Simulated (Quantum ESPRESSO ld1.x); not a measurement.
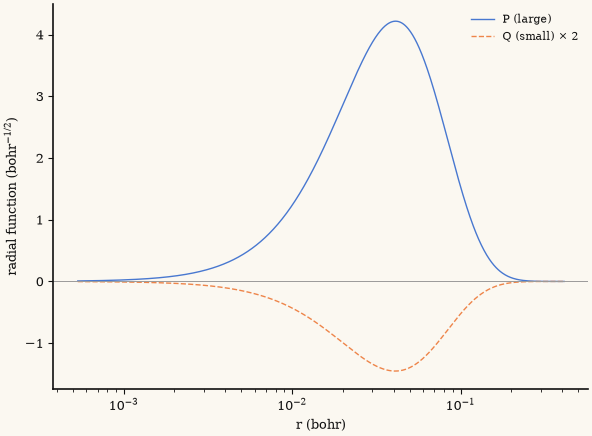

System: the Pu⁸⁹⁺ ion, configuration [He] 2s2 2p1 (open shells shared over both j by 2j + 1). All numbers are computed, not measured: Dirac Kohn-Sham, PW91, spin-unpolarised, spherical densities, point nucleus (Quantum ESPRESSO ld1.x 7.5).

The plot shows the large and small radial components of the 2p3/2 spinor.

### Read the plot.

The spinor has κ = −2: the large component has l = 1 and 0 radial nodes, the small one has l = 2. The small component carries 2.9 % of the norm; ⟨r⟩ = 0.0522 bohr and the eigenvalue is −28.61 keV.

Timing: the calculation behind this took 0.6 s of wall time on one thread of Intel Xeon at 2.6 GHz. The host was shared with other jobs, which can slow a run.
